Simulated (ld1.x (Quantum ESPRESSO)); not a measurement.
## Pseudopotential generation, with input and output: Sn

Tin (Sn, Z = 50), core [Kr] 4d10, reference valence 5s2 5p2, valence charge 4. Level asked for: PAW potential, PBE, scalar-relativistic, made with ld1.x (Quantum ESPRESSO) 7.5.

**The input**
```
 &input
   title='Sn', zed=50., rel=1, dft='PBE', iswitch=3,
   config='[Kr] 4d10 5s2 5p2 5d-2',
   nld=3, rlderiv=3.30, eminld=-3.0, emaxld=5.0, deld=0.02
 /
 &inputp
   pseudotype=3, lpaw=.true., tm=.true., lloc=-1, rcloc=1.80,
   nlcc=.true., new_core_ps=.true., rcore=1.50,
   which_augfun='GAUSS', rmatch_augfun=1.35,
   file_pseudopw='Sn.UPF', file_wfcaegen='ae.wfc', file_wfcncgen='nc.wfc', file_beta='beta', file_chi='chi', file_wfcusgen='us.wfc'
 /
6
5S  1  0   2.00   0.00  1.65  2.25  0.0
5S  1  0   0.00   1.80  1.65  2.25  0.0
5P  2  1   2.00   0.00  2.00  2.65  0.0
5P  2  1   0.00   4.50  2.00  2.65  0.0
5D  3  2  -2.00   0.15  2.70  3.05  0.0
5D  3  2  -2.00   2.60  2.70  3.05  0.0
 &test
   configts(1)='5s2 5p2'
 /
```

Run as:
```bash
ld1.x < Sn.in > Sn.out
```

**The program's output**
```
     Program LD1 v.7.5
     --------------------------- All-electron run ----------------------------

     Sn
     scalar relativistic calculation

     atomic number is 50.00
     dft =PBE   lsd =0 sic =0 latt =0  beta=0.20 tr2=1.0E-14
     Exchange-correlation= PBE
                           (   1   4   3   4   0   0   0)
     mesh =1243 r(mesh) = 100.78374 a.u. xmin = -7.00 dx = 0.01250
     1 Ry =  13.60569312 eV, c = 137.03599908

     n l     nl                  e(Ry)          e(Ha)          e(eV)
     1 0     1S 1( 2.00)     -2132.5094     -1066.2547    -29014.2686
     2 0     2S 1( 2.00)      -321.9321      -160.9660     -4380.1088
     2 1     2P 1( 6.00)      -288.9932      -144.4966     -3931.9523
     3 0     3S 1( 2.00)       -62.1247       -31.0624      -845.2497
     3 1     3P 1( 6.00)       -51.3616       -25.6808      -698.8107
     4 0     4S 1( 2.00)        -9.8437        -4.9218      -133.9301
     4 1     4P 1( 6.00)        -6.5928        -3.2964       -89.7001
     3 2     3D 1(10.00)       -34.7961       -17.3980      -473.4246
     4 2     4D 1(10.00)        -1.8991        -0.9496       -25.8391
     5 0     5S 1( 2.00)        -0.7753        -0.3877       -10.5488
     5 1     5P 1( 2.00)        -0.2715        -0.1358        -3.6941

     final scf error:  8.2E-15 reached in  31 iterations

     Etot =  -12354.410875 Ry,   -6177.205437 Ha, -168090.323077 eV

     Ekin =   12899.149735 Ry,    6449.574868 Ha,  175501.872843 eV
     Encl =  -29875.374000 Ry,  -14937.687000 Ha, -406475.170578 eV
     Eh   =    4951.344976 Ry,    2475.672488 Ha,   67366.480290 eV
     Exc  =    -329.531586 Ry,    -164.765793 Ha,   -4483.505633 eV

     normalization and overlap integrals

     s(1S/1S) =  1.000000  <r> =   0.0291  <r2> =    0.0011  r(max) =   0.0188
     s(2S/2S) =  1.000000  <r> =   0.1255  <r2> =    0.0186  r(max) =   0.1054
     s(2P/2P) =  1.000000  <r> =   0.1096  <r2> =    0.0147  r(max) =   0.0853
     s(3S/3S) =  1.000000  <r> =   0.3393  <r2> =    0.1317  r(max) =   0.3090
     s(3P/3P) =  1.000000  <r> =   0.3377  <r2> =    0.1323  r(max) =   0.3013
     s(4S/4S) =  1.000000  <r> =   0.8186  <r2> =    0.7582  r(max) =   0.7412
     s(4P/4P) =  1.000000  <r> =   0.8859  <r2> =    0.8969  r(max) =   0.7890
     s(3D/3D) =  1.000000  <r> =   0.3146  <r2> =    0.1175  r(max) =   0.2498
     s(4D/4D) =  1.000000  <r> =   1.0991  <r2> =    1.4383  r(max) =   0.8829
     s(5S/5S) =  1.000000  <r> =   2.3966  <r2> =    6.5684  r(max) =   2.0147
     s(5P/5P) =  1.000000  <r> =   3.2510  <r2> =   12.4120  r(max) =   2.5548

     ------------------------ End of All-electron run ------------------------

     --------------------- Generating PAW atomic setup --------------------

      Generating local potential from pseudized AE potential:
      Matching radius rcloc =   1.8000

      Local pseudo, rcloc= 1.800 Estimated cut-off energy=     7.70 Ry

      Computing core charge for nlcc:

       r > 1.51 : true rho core
      Core charge pseudized with two Bessel functions
      Integrated core pseudo-charge :  18.25
      Wfc-us  5S rcutus= 2.255  Estimated cut-off energy=     9.11 Ry
      Wfc-us  5S rcutus= 2.255  Estimated cut-off energy=    15.33 Ry
      Wfc-us  5P rcutus= 2.619  Estimated cut-off energy=    10.95 Ry
      Wfc-us  5P rcutus= 2.619  Estimated cut-off energy=    23.78 Ry
      Wfc-us  5D rcutus= 3.043  Estimated cut-off energy=    11.29 Ry
      Wfc-us  5D rcutus= 3.043  Estimated cut-off energy=    17.69 Ry

     Required augmentation: GAUSS   radius:    1.350000
     Message from routine us2paw:
     GAUSS augmentation functions are ususally harder than BESSEL; use BESSEL instead unless you have discontinuity in local potential

 %%%%%%%%%%%%%%%%%%%%%%%%%%%%%%%%%%%%%%%%%%%%%%%%%%%%%%%%%%%%%%%%%%%%%%%%%%%%%%
     Error in routine new_paw_hamiltonian (1):
     negative rho
 %%%%%%%%%%%%%%%%%%%%%%%%%%%%%%%%%%%%%%%%%%%%%%%%%%%%%%%%%%%%%%%%%%%%%%%%%%%%%%

     stopping ...
```

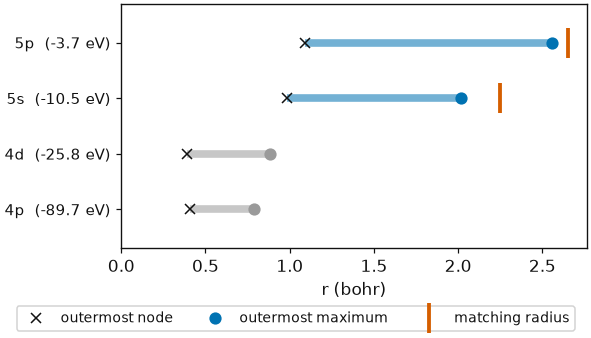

Outer shells of the all-electron reference atom: each bar runs from the outermost node (or the nucleus) to the outermost maximum of u(r); the tick is the radius chosen for the pseudo-wave. Shells without a tick have no pseudo-wave of their own. Levels, nodes and maxima are from ld1.x, scalar-relativistic.

- Radii against the shells: 5s: 2.25 bohr, outside the maximum; 5p: 2.65 bohr, outside the maximum.

**Outcome**

```tsv
quantity	value
outcome	ended with an error
hardware	1 CPU thread, shared host
```

**Diagnosis**

The generator stopped with the message “new_paw_hamiltonian: negative rho”. In words: the spherical valence density built from the smooth waves and the augmentation charge turned negative at some radius.

Time and hardware: the calculation behind this lasted 0.18 s of wall time on one thread (processor not recorded).
